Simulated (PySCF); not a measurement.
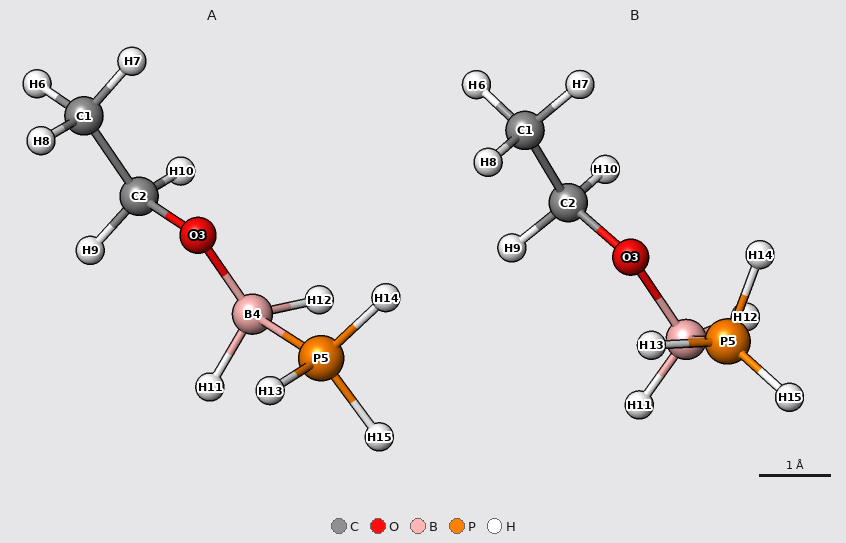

Two geometries of C₂H₁₀BOP, drawn at one scale. One is the start of a relaxation, the other its converged end. Style: ball-and-stick. Shown from a free direction.

The calculation used PBE0-D3(BJ)/def2-SVP geometry optimisation, gas phase (PySCF). 

Which of the two is the end point?

Answer. Structure A is the relaxed one. The start comes from GFN2-xTB. Its atoms were then displaced at random by about 0.01 Å. H14 moves most after the best rigid fit: 1.02 Å. By element the largest moves are H 1.02 Å, B 0.55 Å, C 0.45 Å, O 0.40 Å, P 0.38 Å. Near-neighbour distances that change, for instance: O3–P5 2.203 → 2.747 Å, O3–B4 1.530 → 1.426 Å, B4–P5 1.914 → 1.988 Å, B4–H12 1.178 → 1.236 Å. Among the angles between lasting bonds that change: O3–B4–P5 78.7° → 106.0°, B4–P5–H15 135.0° → 113.1°, P5–B4–H11 114.2° → 99.7°. Over 8 geometry steps the energy falls by 0.558 eV. Cost: 71 s on 1 thread of Intel(R) Xeon(R) Platinum 8259CL CPU @ 2.50GHz, with other jobs on the host.
